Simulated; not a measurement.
**Charge state +1 of Al_i (4-fold void) in AlN (F-43m)**

How does the lattice of AlN (F-43m) respond to Al_i (4-fold void) at charge +1, and which states lie at the filling edge? The model is a cell of 32 host atoms with 1 Al put in.

Method: plane-wave PAW DFT, LDA; relaxation and single points of a defect supercell at fixed charge in a uniform background.

### 1. Starting point

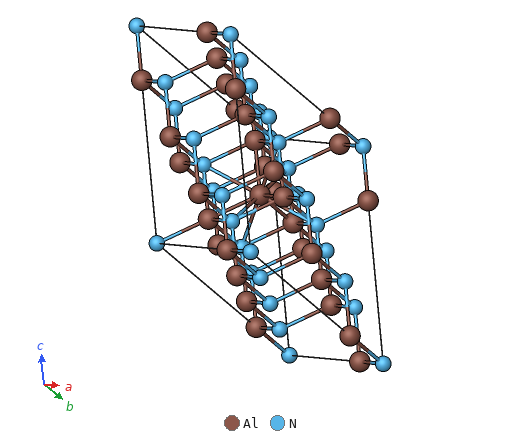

The cell as given, slightly off an axis (aluminium brown, nitrogen blue). Some periodic images of atoms are drawn too.

The cell holds 33 atoms: 17 Al and 16 N. Its edges and angles: a = 7.521 Å, b = 7.521 Å, c = 7.521 Å, α = 109.5°, β = 109.5°, γ = 109.5°. It derives from AlN (space group F-43m). Nearest the centre at fractional (0.000, 0.250, 0.500): Al33 at 0.00 Å, Al13 at 1.88 Å, Al6 at 1.88 Å, Al2 at 1.88 Å, Al3 at 1.88 Å, N19 at 2.17 Å, N17 at 2.17 Å, N22 at 2.17 Å. The cell carries charge +1.

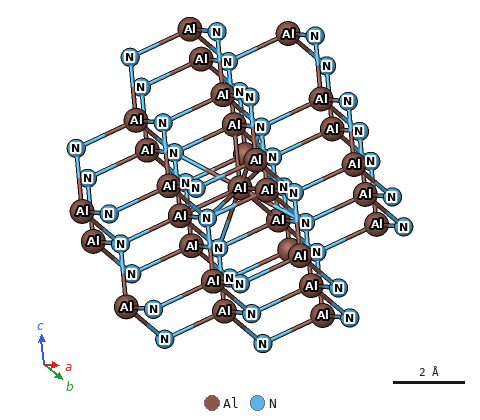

The atoms within 5 Å of the centre.

Coordinates:

```xyz
33
Lattice="-4.3421 4.3421 -4.3421 4.3421 4.3421 4.3421 4.3421 -4.3421 -4.3421" Properties=species:S:1:pos:R:3 pbc="T T T"
Al    0.0000    0.0000    0.0000
Al    4.3421   -2.1711   -2.1711
Al    4.3421    0.0000    0.0000
Al    4.3421    2.1711    2.1711
Al    2.1711   -2.1711   -4.3421
Al    2.1711    0.0000   -2.1711
Al    2.1711    2.1711    0.0000
Al    2.1711    4.3421    2.1711
Al    0.0000    0.0000   -4.3421
Al    0.0000    2.1711   -2.1711
Al    0.0000    4.3421    0.0000
Al    4.3421    2.1711   -2.1711
Al   -2.1711    2.1711   -4.3421
Al   -2.1711    4.3421   -2.1711
Al    2.1711    2.1711   -4.3421
Al    2.1711    4.3421   -2.1711
N     1.0855   -1.0855   -1.0855
N     1.0855    1.0855    1.0855
N     5.4276   -1.0855   -1.0855
N     5.4276    1.0855    1.0855
N    -1.0855    1.0855   -1.0855
N     3.2566   -1.0855   -3.2566
N     3.2566    1.0855   -1.0855
N     3.2566    3.2566    1.0855
N     1.0855   -1.0855   -5.4276
N     1.0855    1.0855   -3.2566
N     1.0855    3.2566   -1.0855
N     1.0855    5.4276    1.0855
N    -1.0855    1.0855   -5.4276
N    -1.0855    3.2566   -3.2566
N    -1.0855    5.4276   -1.0855
N     3.2566    3.2566   -3.2566
Al    3.2566   -1.0855   -1.0855
```

Known beforehand: the electronic dielectric constant, 4.64, and the static one, 8.51, computed on the host (DFPT, PBEsol, on the r2SCAN cell), and a cell off the functional's own equilibrium shifts the ionic part.

The cell's shortest repeat is 7.5 Å.

### 2. Relaxing the atoms, LDA

Each atom starts 0.05 Å or so off its site in a random direction: a symmetric start keeps its symmetry, and would miss off-centre moves and Jahn–Teller distortions. Forces are taken on a 2×2×2 shifted mesh. The cell holds 1 electron fewer than the neutral one, with a uniform background that keeps it neutral on the whole.

A first try with fixed occupations did not converge (115 cycles in all, 32 s). This run has a Fermi–Dirac width of 0.01 eV.

The input, qp1.relax_smeared/input.yaml:

```yaml
crystal:
  lattice:
    - [-4.3421103, 4.3421103, -4.3421103]
    - [4.3421103, 4.3421103, 4.3421103]
    - [4.3421103, -4.3421103, -4.3421103]
  atoms:
    - { symbol: Al, position: [0.0, 0.0, 0.0] }
    - { symbol: Al, position: [0.0, 0.25, 0.75] }
    - { symbol: Al, position: [0.0, 0.5, 0.5] }
    - { symbol: Al, position: [0.0, 0.75, 0.25] }
    - { symbol: Al, position: [0.25, 0.0, 0.75] }
    - { symbol: Al, position: [0.25, 0.25, 0.5] }
    - { symbol: Al, position: [0.25, 0.5, 0.25] }
    - { symbol: Al, position: [0.25, 0.75, 0.0] }
    - { symbol: Al, position: [0.5, 0.0, 0.5] }
    - { symbol: Al, position: [0.5, 0.25, 0.25] }
    - { symbol: Al, position: [0.5, 0.5, 0.0] }
    - { symbol: Al, position: [0.5, 0.75, 0.75] }
    - { symbol: Al, position: [0.75, 0.0, 0.25] }
    - { symbol: Al, position: [0.75, 0.25, 0.0] }
    - { symbol: Al, position: [0.75, 0.5, 0.75] }
    - { symbol: Al, position: [0.75, 0.75, 0.5] }
    - { symbol: "N", position: [0.0, 0.0, 0.25] }
    - { symbol: "N", position: [0.0, 0.25, 0.0] }
    - { symbol: "N", position: [0.0, 0.5, 0.75] }
    - { symbol: "N", position: [0.0, 0.75, 0.5] }
    - { symbol: "N", position: [0.25, 0.0, 0.0] }
    - { symbol: "N", position: [0.25, 0.25, 0.75] }
    - { symbol: "N", position: [0.25, 0.5, 0.5] }
    - { symbol: "N", position: [0.25, 0.75, 0.25] }
    - { symbol: "N", position: [0.5, 0.0, 0.75] }
    - { symbol: "N", position: [0.5, 0.25, 0.5] }
    - { symbol: "N", position: [0.5, 0.5, 0.25] }
    - { symbol: "N", position: [0.5, 0.75, 0.0] }
    - { symbol: "N", position: [0.75, 0.0, 0.5] }
    - { symbol: "N", position: [0.75, 0.25, 0.25] }
    - { symbol: "N", position: [0.75, 0.5, 0.0] }
    - { symbol: "N", position: [0.75, 0.75, 0.75] }
  supercell: [1, 1, 1]
  defects: [{ interstitial: { symbol: Al, position: [0.0, 0.25, 0.5] } }]
total_charge: 1
basis:
  ecutwfc: 420
  xc_grid: 2
hamiltonian:
  xc: lda
  pseudopotentials: { kind: paw, paw: { folder: soft_1 }, xc_functional: pbe }
kpoints:
  mp_grid: { grid: [2, 2, 2], shift: [0.5, 0.5, 0.5] }
scf:
  occupations: { method: fermi_dirac, width: 0.01 }
  max_iter: 100
output:
  forces: true
  charged_corrections: { epsilon: 4.64, static_epsilon: 8.51 }
relax:
  f_tol: 0.01
  max_steps: 80
  random_displacement: { amplitude: 0.05, seed: 6669 }
checkpoint:
  write: "../qp1.relax_smeared.run"
  compress: false
  write_wavefunctions: true
  write_every: 100000
```

The run is started by

```sh
$ dft run input.yaml --threads 4 --pin off --max-ram 15073MiB --backend cpu --events-out ev --progress --plain --runs-dir out
```

Numbers of over 12 decimals in the logs are rounded to 6 here.

The program printed:

```text
[... repeated set-up lines and file paths are left out, and long positions are rounded to six places ...]
Engine: dft, aarch64-unknown-linux-gnu
Pseudopotentials: kind: paw
Pseudopotential: Al, paw, valence charge 3, recommended cutoff 420 eV (normal), soft_1/Al.paw
Pseudopotential: N, paw, valence charge 5, recommended cutoff 420 eV (normal), soft_1/N.paw
Functional definition: SPW92
  exchange = slater_x
  correlation = pw_c
Crystal: 33 atoms, lattice volume = 327.463 Å³
Basis set: ecut = 420 eV, 6459 PW (Γ), exchange–correlation on 108×108×108 points (8 copies of the dense FFT grid, shifted against one another)
Bands: 98, of which v1, the nominal top of the filled ones, is band 65 counted from 1 (64 counted from 0)
Symmetry: 1 space group operations
k-points: 4 of 8 (time reversal used)
Non-local potential: Al, projectors of the file, l = 0: 2, l = 1: 2, l = 2: 1
Non-local potential: N, projectors of the file, l = 0: 2, l = 1: 2, l = 2: 1
PAW form: soft (Blöchl's): semilocal exchange-correlation on the pseudo side does not see the compensation charge
PAW frozen core: Al, regenerated for the run's functional, and the local potential with it (the file was generated under x = pbe(κ = 0.804, μ = 0.219515), c = pbe(β = 0.066725))
PAW frozen core: N, regenerated for the run's functional, and the local potential with it (the file was generated under x = pbe(κ = 0.804, μ = 0.219515), c = pbe(β = 0.066725))
PAW one-centre angular grid: Al, 110 points (default); XC on 64 Gauss nodes
PAW one-centre angular grid: N, 110 points (default); XC on 64 Gauss nodes
Initial density: superposition of atomic densities (chi_scale 0.1, normalization cell, long waves kept (reshape's long-wave potential 0.10 eV rms))
Initial wavefunctions: pseudopotential atomic-orbital guess
Functional: x = slater, c = lda
SCF iter   1: F=—  HF=-14768.091150 eV  |F-HF|=—  |Δ(HF+E_count)|=         —  Δρ=1.40e-1  dr2=7.98e1  ethr=3.10e-3  ⟨swp⟩=6.0  Hψ=1792  notcnv=0  defer=62
preconditioner: auto → Resta (q_TF=auto, 2.339 Å⁻¹)  ε∞=3.7  [insulator: Δε(μ)=2.239 eV  Ē_g=14.157 eV  σ=0.010 eV  W_gap=1.00  n_scr=78 (ndim 8)  ℏωp=23.4 eV  f_vac=0.000  D(μ)=0.00/eV (n_scr^D=0)  ε∞_Penn≈3.7]
SCF iter   2: F=—  HF=-14744.870863 eV  |F-HF|=—  |Δ(HF+E_count)|=    2.32e1  Δρ=4.97e-2  dr2=9.73e0  ethr=3.10e-3  ⟨swp⟩=3.0  Hψ=754  notcnv=0  defer=111
SCF iter   3: F=—  HF=-14741.577223 eV  |F-HF|=—  |Δ(HF+E_count)|=    3.29e0  Δρ=1.56e-2  dr2=5.31e-1  ethr=3.10e-3  ⟨swp⟩=3.0  Hψ=571  notcnv=0  defer=111
SCF iter   4: F=—  HF=-14741.411643 eV  |F-HF|=—  |Δ(HF+E_count)|=   1.66e-1  Δρ=1.53e-3  dr2=6.60e-3  ethr=4.08e-4  ⟨swp⟩=2.0  Hψ=472  notcnv=0  defer=112
SCF iter   5: F=—  HF=-14741.411491 eV  |F-HF|=—  |Δ(HF+E_count)|=   1.52e-4  Δρ=3.96e-4  dr2=3.71e-4  ethr=5.08e-6  ⟨swp⟩=3.2  Hψ=563  notcnv=0  defer=112
SCF iter   6: F=—  HF=-14741.411469 eV  |F-HF|=—  |Δ(HF+E_count)|=   2.22e-5  Δρ=7.19e-5  dr2=1.51e-5  ethr=2.85e-7  ⟨swp⟩=2.0  Hψ=485  notcnv=0  defer=112
SCF iter   7: F=-14741.411467 eV  HF=-14741.411467 eV  |F-HF|=3.20e-7  |Δ(HF+E_count)|=   2.04e-6  Δρ=1.46e-5  dr2=5.93e-7  ethr=1.92e-9  ⟨swp⟩=4.0  Hψ=1123  notcnv=0
SCF 1 converged in 7 iterations: F = -14741.411467 eV  dr2 = 5.93e-7
  greatest PAW one-centre occupation: 0.798 electrons in one spin orbital (limit 2), on the Al atom at site 32 (counted from 0), in its partial waves of l = 0
relax step   1: F+E_penalty+E_count = -14741.41146695 eV  Δ(F+E_penalty+E_count) = +0.000e0 eV  max|allowed force component| = 8.770e0 eV/Å  Δτ_max = 0.0000 Å  (7 SCF iters, dr2 threshold 2.50e-6 eV, accepted)
[... the SCF cycles and remarks between the steps are left out from here to the last step ...]
relax step   2: F+E_penalty+E_count = -14748.35592045 eV  Δ(F+E_penalty+E_count) = -6.944e0 eV  max|allowed force component| = 4.026e0 eV/Å  Δτ_max = 0.1958 Å  (6 SCF iters, dr2 threshold 1.00e-4 eV, accepted)
relax step   3: F+E_penalty+E_count = -14751.04375187 eV  Δ(F+E_penalty+E_count) = -2.688e0 eV  max|allowed force component| = 7.736e-1 eV/Å  Δτ_max = 0.1812 Å  (6 SCF iters, dr2 threshold 1.00e-4 eV, accepted)
relax step   4: F+E_penalty+E_count = -14751.15041232 eV  Δ(F+E_penalty+E_count) = -1.067e-1 eV  max|allowed force component| = 2.147e-1 eV/Å  Δτ_max = 0.0450 Å  (5 SCF iters, dr2 threshold 3.74e-5 eV, accepted)
relax step   5: F+E_penalty+E_count = -14751.07739884 eV  Δ(F+E_penalty+E_count) = +7.301e-2 eV  max|allowed force component| = 4.082e-1 eV/Å  Δτ_max = 0.0658 Å  (6 SCF iters, dr2 threshold 2.88e-6 eV, rejected (line search))
relax step   6: F+E_penalty+E_count = -14751.15998283 eV  Δ(F+E_penalty+E_count) = -9.571e-3 eV  max|allowed force component| = 3.432e-2 eV/Å  Δτ_max = 0.0120 Å  (7 SCF iters, accepted)
relax step   7: F+E_penalty+E_count = -14751.15264448 eV  Δ(F+E_penalty+E_count) = +7.338e-3 eV  max|allowed force component| = 1.416e-1 eV/Å  Δτ_max = 0.0241 Å  (6 SCF iters, rejected (line search))
relax step   8: F+E_penalty+E_count = -14751.16044728 eV  Δ(F+E_penalty+E_count) = -4.644e-4 eV  max|allowed force component| = 1.444e-2 eV/Å  Δτ_max = 0.0022 Å  (6 SCF iters, accepted)
SCF iter   1: F=—  HF=-14751.160639 eV  |F-HF|=—  |Δ(HF+E_count)|=         —  Δρ=1.20e-4  dr2=6.48e-5  ethr=3.06e-7  ⟨swp⟩=4.0  Hψ=938  notcnv=0  defer=91
SCF iter   2: F=—  HF=-14751.160535 eV  |F-HF|=—  |Δ(HF+E_count)|=   1.04e-4  Δρ=4.96e-5  dr2=1.09e-5  ethr=4.98e-8  ⟨swp⟩=2.0  Hψ=654  notcnv=0  defer=91
SCF iter   3: F=—  HF=-14751.160532 eV  |F-HF|=—  |Δ(HF+E_count)|=   2.78e-6  Δρ=2.17e-5  dr2=1.83e-6  ethr=8.35e-9  ⟨swp⟩=2.8  Hψ=556  notcnv=0  defer=91
SCF iter   4: F=-14751.160532 eV  HF=-14751.160532 eV  |F-HF|=1.98e-8  |Δ(HF+E_count)|=   4.58e-7  Δρ=3.75e-6  dr2=4.81e-8  ethr=7.69e-11  ⟨swp⟩=2.5  Hψ=1284  notcnv=0
SCF 9 converged in 4 iterations: F = -14751.160532 eV  dr2 = 4.81e-8
relax step   9: F+E_penalty+E_count = -14751.16053166 eV  Δ(F+E_penalty+E_count) = -8.438e-5 eV  max|allowed force component| = 9.206e-3 eV/Å  Δτ_max = 0.0015 Å  (4 SCF iters, accepted)
NSCF: frozen V_eff on 4 k-points
the band table was solved once a step of the walk had ended and its energy, with any forces and stress, was formed, with the checks that follow a solve (2199 applications of the Hamiltonian). They found nothing against the state; [...]
SCF converged after 4 iterations
Free energy (F): -14751.160532 eV
Harris-Foulkes:  -14751.160532 eV  (|F-HF|=1.98e-8)
Internal energy: -14751.158882 eV  (E = F + TS)
E sigma→0 (E₀):  -14751.159707 eV
Entropy (-TS):   -0.001649 eV (-0.050 meV/atom)
Fermi energy:    11.489792 eV
--- Per-component energies (eV) ---
  E_band       = 287.152558
  E_kinetic    = 2533.456532
  E_local      = -3298.365720  (includes V_loc(G=0)·N_el)
  E_nonlocal   = 757.439277
  E_hartree    = 1220.248538
  E_xc         = -1603.945095
  E_vxc        = -1734.142839  (∫ρ·V_xc dr)
  E_paw        = -9478.582229  (= ΣΔE_a)
  E_vpaw       = -411.745060  (= ΣTr[D̂ρ^β])
  E_aug_tail   = 0.013530  (compensation charges beyond the density's cutoff)
  E_ewald      = -4883.651602
  E_core_change = 2.227886  (= ΣΔE_core)
  E_smearing   = -0.001649  (= −TS)
  E_closure    = -0.000000  (closes the sum)
  E_deformation_potential = 18.285585  (in the stress; not in F)
  Σ components = -14751.160532   (vs F -14751.160532, Δ=0.00e0)
--- Forces (eV/Å), atoms counted from 1 ---
  atom   1  Al     0.00367456     0.00209571     0.00038791
  atom   2  Al    -0.00048628     0.00154156     0.00087003
  atom   3  Al    -0.00114995    -0.00326655     0.00414867
  atom   4  Al     0.00401289    -0.00235716    -0.00151216
  atom   5  Al     0.00052633     0.00311941    -0.00041640
  atom   6  Al    -0.00290355    -0.00472068     0.00400186
  atom   7  Al    -0.00110424    -0.00173600    -0.00076895
  atom   8  Al    -0.00469538     0.00261248    -0.00209837
  atom   9  Al     0.00181552     0.00464507    -0.00091995
  atom  10  Al     0.00043691     0.00183862    -0.00018127
  atom  11  Al     0.00014225    -0.00105296    -0.00038134
  atom  12  Al     0.00268392    -0.00282736    -0.00076531
  atom  13  Al    -0.00271912     0.00512096     0.00082849
  atom  14  Al     0.00012022    -0.00222069     0.00143860
  atom  15  Al    -0.00467261    -0.00244107     0.00041419
  atom  16  Al    -0.00064425     0.00344799     0.00072281
  atom  17  N     -0.00208180     0.00071150     0.00035840
  atom  18  N     -0.00048995    -0.00069201     0.00135464
  atom  19  N      0.00178450     0.00009935     0.00016319
  atom  20  N     -0.00226353    -0.00132718    -0.00289897
  atom  21  N     -0.00001901    -0.00404889    -0.00060034
  atom  22  N     -0.00112081    -0.00003979     0.00197164
  atom  23  N     -0.00136214     0.00330452     0.00101523
  atom  24  N      0.00000564     0.00056329     0.00145555
  atom  25  N     -0.00290668     0.00046286    -0.00019583
  atom  26  N      0.00105183     0.00058261     0.00012434
  atom  27  N      0.00234352    -0.00107665    -0.00091182
  atom  28  N      0.00365863    -0.00029526    -0.00156231
  atom  29  N     -0.00081742    -0.00480689     0.00028437
  atom  30  N     -0.00140129     0.00034577     0.00240085
  atom  31  N      0.00024351     0.00445873     0.00044557
  atom  32  N     -0.00082110    -0.00047029    -0.00050327
  atom  33  Al     0.00920726    -0.00156221    -0.00865203
  max |Σ_I F_I| component: 4.84e-5 eV/Å
--- Charged-cell corrections in eV (Makov–Payne, q = +1.000 e, ε = 8.510) ---
  F (periodic)     = -14751.160532  (uncorrected; the corrections below are reported, never added to it)
  E_corr1          = +0.354545  (monopole, q²α_M/2εL)
  F Makov-Payne    = -14750.805987  (F + E_corr1; no measured alignment; for a localised charge, not one spread in a band: unchecked)
  no potential alignment in this run, which stands beside a crystal: run the host's input off dft write-host-input, and read the two finished runs by dft place-levels (neither reads a slab, a wire or a sheet, whose cell leaves a vacuum)
--- Band table (eV) ---
  k-point 0: bands = ["-7.6946", "-6.8452", "-6.8446", "-6.7844", [... 90 left out ...] "17.8153", "18.3545", "18.5504", "18.5952"]
  k-point 1: bands = ["-7.8330", "-6.7817", "-6.5226", "-6.4279", [... 90 left out ...] "17.5073", "17.7234", "17.7654", "18.1044"]
  [... further k-points left out ...]
--- Relaxed structure (9 steps of the walk, 7 accepted, 0 SCFs on fresh bases) ---
  F+E_penalty+E_count = -14751.16053166 eV   max|allowed force component| = 9.206e-3 eV/Å
  atoms:
    - { symbol: Al, position: [-0.000271, -0.007014, 0.006768] }
    - { symbol: Al, position: [-0.000288, 0.245219, 0.793818] }
    - { symbol: Al, position: [-0.000166, 0.542498, 0.496835] }
    - { symbol: Al, position: [-0.000332, 0.755240, 0.244427] }
    - { symbol: Al, position: [0.255251, 0.011808, 0.757631] }
    - { symbol: Al, position: [0.297083, 0.253420, 0.504951] }
    - { symbol: Al, position: [0.255363, 0.506181, 0.263342] }
    - { symbol: Al, position: [0.237361, 0.743204, -0.005323] }
    - { symbol: Al, position: [0.505344, -0.007791, 0.499416] }
    - { symbol: Al, position: [0.505397, 0.247875, 0.243814] }
    - { symbol: Al, position: [0.494013, 0.486597, -0.006320] }
    - { symbol: Al, position: [0.494045, 0.742250, 0.738041] }
    - { symbol: Al, position: [0.702285, -0.044085, 0.207531] }
    - { symbol: Al, position: [0.744187, 0.250571, 0.007774] }
    - { symbol: Al, position: [0.762021, 0.505505, 0.757027] }
    - { symbol: Al, position: [0.744022, 0.756185, 0.502029] }
    - { symbol: N, position: [-0.000316, 0.017142, 0.268637] }
    - { symbol: N, position: [-0.000240, 0.249764, 0.027743] }
    - { symbol: N, position: [-0.000300, 0.481303, 0.732779] }
    - { symbol: N, position: [-0.000343, 0.776283, 0.501214] }
    - { symbol: N, position: [0.249527, -0.000945, 0.000722] }
    - { symbol: N, position: [0.233021, 0.249214, 0.734031] }
    - { symbol: N, position: [0.233006, 0.482513, 0.500713] }
    - { symbol: N, position: [0.249464, 0.749204, 0.250495] }
    - { symbol: N, position: [0.499700, -0.000710, 0.750802] }
    - { symbol: N, position: [0.526285, 0.248677, 0.500227] }
    - { symbol: N, position: [0.499706, 0.499166, 0.250656] }
    - { symbol: N, position: [0.473063, 0.722076, -0.026472] }
    - { symbol: N, position: [0.766398, 0.015919, 0.500704] }
    - { symbol: N, position: [0.766424, 0.249223, 0.267438] }
    - { symbol: N, position: [0.749877, 0.499376, 0.000724] }
    - { symbol: N, position: [0.749945, 0.749237, 0.750957] }
    - { symbol: Al, position: [-0.000401, 0.249067, 0.500425] }
```

The job ended after 34 s (4 threads of Arm Neoverse V1, shared host; peak memory 0.91 GiB; 2.1 min of CPU time).

[end of part 1 of 2]

[Logs are printed without paths, hosts, clocks, repeated set-up lines and the standing remarks that a program may print on its own settings, such as how far it seeks lower states.]

[Hosts, paths, dates, database ids (printed as entryN), source tags and the programs' standing remarks are cut or masked in the printed files.]

[A defect's name tells the site on which it was built; relaxed atoms can leave that site.]

[For some hosts the program warned that the k-mesh of the response run may be too coarse for force constants and the static dielectric constant; such warnings are not shown here.]
